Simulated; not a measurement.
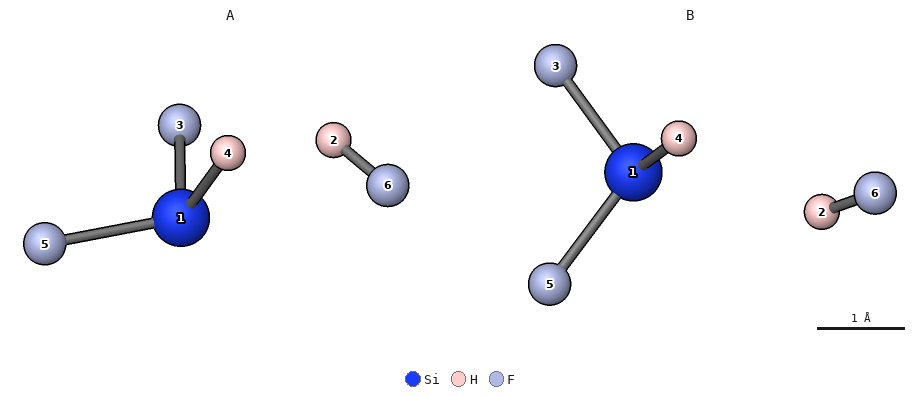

Two geometries of SiH2F3 (multiplicity 2), drawn at one scale. One is the start of a relaxation, the other its converged end. The picture is a ball-and-stick view, seen at a tilt.

Method: UKS PBE-D4/6-31G*. (collinear spin; force threshold 0.03 eV/Å; at most 50 steps)

Which one is relaxed?

Answer. Structure A is the relaxed one. The run prepares an end point of a later path (reaction) calculation, from a guessed geometry. After 24 accepted moves (29 points after the start) the energy has fallen by 4.78 kcal/mol. The largest force component goes from 0.47 to 0.024 eV/Å. The line search rejected the trial steps at points 4, 10, 16, 22, 26 of the run. F3 moves most after the best rigid fit: 1.30 Å. Largest moves by element: F 1.30 Å, H 0.90 Å, Si 0.56 Å. Near-neighbour distances that change, for instance: Si1–F3 1.623 → 1.657 Å, H2–F6 0.938 → 0.954 Å. Bond angles that change, for instance: F3–Si1–F5 108.3° → 104.3°.

Limits of the set-up: the start holds two separate molecules, 2.7 Å apart at their closest, whose relative position is a soft coordinate.

Timing: the PBE-D4/6-31G* relaxation behind this (6 atoms in its input) took 50 s on 2 threads of AMD EPYC 7R43 (Zen 3), with a peak memory of 0.14 GiB. The command was `dft run input.yaml --threads 2 --pin off --max-ram 3072MiB --backend cpu --events-out ev --progress --plain --runs-dir out`. The host was shared, so the time is rough. The program was a development build.
